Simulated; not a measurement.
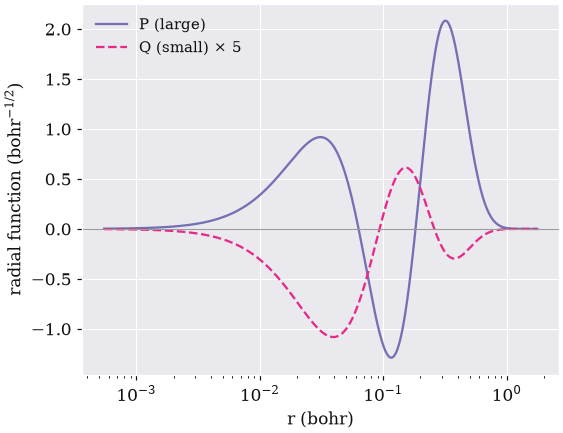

The uranium ion U⁴⁵⁺ in the configuration [Kr] 4d10 5s1. The calculation used the in-house radial solver at this level: Dirac Kohn-Sham, PBE, spin-unpolarised, spherical densities, finite nucleus.

The plot shows the large and small radial components of one occupied spinor.

Which spinor (n, l, j) is it?

Answer. It is 4p3/2. The spinor has κ = −2: the large component has l = 1 and 2 radial nodes (r = 0.0631 and 0.182 bohr), the small one has l = 2. The small component carries 0.38 % of the norm; ⟨r⟩ = 0.326 bohr and the eigenvalue is −2789 eV. The nodes of P give n − l − 1 and its extent picks the shell; Q has as many nodes as P for κ < 0 and one more for κ > 0.

Cost: the run behind this took 0.13 s (wall time) on one thread (processor not recorded).
